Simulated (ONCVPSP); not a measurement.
Input of ONCVPSP 4.0.1:

```
# ATOM AND REFERENCE CONFIGURATION
# atsym  z   nc   nv     iexc    psfile
  N 7.00    1    2  -116133      upf
#
#   n    l    f
    1    0    2.00
    2    0    1.75
    2    1    3.25
#
# PSEUDOPOTENTIAL AND OPTIMIZATION
# lmax
    2
#
#   l,   rc,      ep,       ncon, nbas, qcut
    0    0.70    0.00    5   10    9.50
    1    2.25    0.00    3    7    7.50
    2    2.25    0.06    4    7    3.80
#
# LOCAL POTENTIAL
# lloc, lpopt,  rc(5),   dvloc0
    4    5    0.65    3.00
#
# VANDERBILT-KLEINMAN-BYLANDER PROJECTORs
# l, nproj, debl
    0    2    3.50
    1    2    2.00
    2    2    1.00
#
# MODEL CORE CHARGE
# icmod, fcfact, rcfact
    0    0.00    0.00
#
# LOG DERIVATIVE ANALYSIS
# epsh1, epsh2, depsh
   -2.00    5.00    0.02
#
# OUTPUT GRID
# rlmax, drl
    6.00    0.01
#
# TEST CONFIGURATIONS
# ncnf
    4
# nvcnf
#   n    l    f
    2
    2    0    2.00
    2    1    3.00
#
    2
    2    0    2.00
    2    1    2.00
#
    2
    2    0    2.00
    2    1    1.00
#
    2
    2    0    1.00
    2    1    0.00
#
```

Run as:
```bash
oncvpsp.x < N.dat > N.out
```

Functional and relativity: PBEsol, scalar-relativistic.

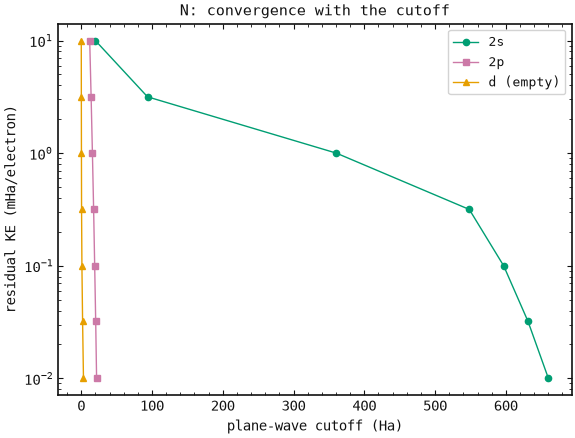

Residual kinetic energy of the pseudo-waves (the first of each channel, and further valence shells) beyond the plane-wave cutoff, as the generator prints it.

> Which cutoffs does the potential need for its occupied states?

360 Ha for 1 mHa and 597 Ha for 0.1 mHa per electron. The first is set by 2s.

> Which wave is the hardest at 1 mHa per electron, and which settings govern it?

2s, with rc = 0.70 bohr and qcut = 9.5 1/bohr. The optimisation minimises, but can't always remove, the kinetic energy above qcut²/2 = 45.1 Ha, and a larger rc would as a rule soften the wave at some cost in transferability.

> Read the cutoffs for an error of 1 mHa per electron.

2s: 360 Ha; 2p: 16 Ha; d (empty): 0.3 Ha.

The potential isn't sound: its ghost test gives GHOST(-) flagged for s at -289.4 eV; GHOST(+) flagged for d at 38.2 eV.

Timing: the ONCVPSP run behind this took 6.4 s of wall time on one thread (processor not recorded).
